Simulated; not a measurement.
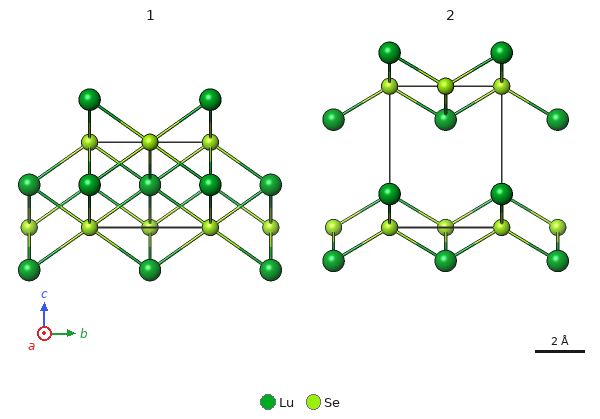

Two geometries of a crystal of LuSe (built on the PbO type), drawn at one scale. One is the start of a relaxation, the other its converged end. Style: ball-and-stick. Shown: the cell of the calculation, along the a axis.

Level of theory: DFT PBE, scalar-relativistic, plane waves, PAW. Settings: plane-wave cutoff 420 eV; k-point mesh 8 × 8 × 6; occupations gaussian; smearing width 0.05 eV; no spin polarisation; cell and atoms relaxed; force threshold 0.01 eV/Å; at most 60 steps.

Question: Which of the two is the end point?

Answer: Structure 1 is the relaxed one. The largest moves relative to the cell, 0.92 Å, are those of Lu atoms. Se stays in place. The drawn cell changes as follows: a = b 4.586 → 4.941 Å (+7.7 %), c 5.779 → 3.487 Å (−39.7 %); the volume changes by −30.0 %. Among the contacts that change: Lu–Lu 5.779 → 3.487 Å, Lu–Se 4.971 → 3.024 Å, Lu–Lu 4.447 → 3.494 Å, Lu–Se 2.671 → 3.024 Å. New bonds form, among them: Lu–Se (4.97 → 3.02 Å). Bond angles that change, for instance: Se–Lu–Se 118.3° → 109.6°, Lu–Se–Lu 118.3° → 109.6°, Se–Lu–Se 74.8° → 70.6°. The space group (tolerance 0.01 Å) goes from P4/nmm (No. 129) to Pm-3m (No. 221). After 19 accepted moves (21 points after the start) the energy has fallen by 1.982 eV per cell of the calculation. The largest force component goes from 0.96 to 0.0013 eV/Å. Pressure: 7.00 GPa at the start and −0.01 GPa at the end. The line search rejected the trial step at point 10 of the run. The SCF was repeated once at an unchanged geometry on a basis and grid sized afresh for the cell, which shifted the energy by 0.1 meV per cell of the calculation at most. The run took 7.3 min on 2 threads of Arm Neoverse V1, with other jobs on the host, peak memory 0.61 GiB.
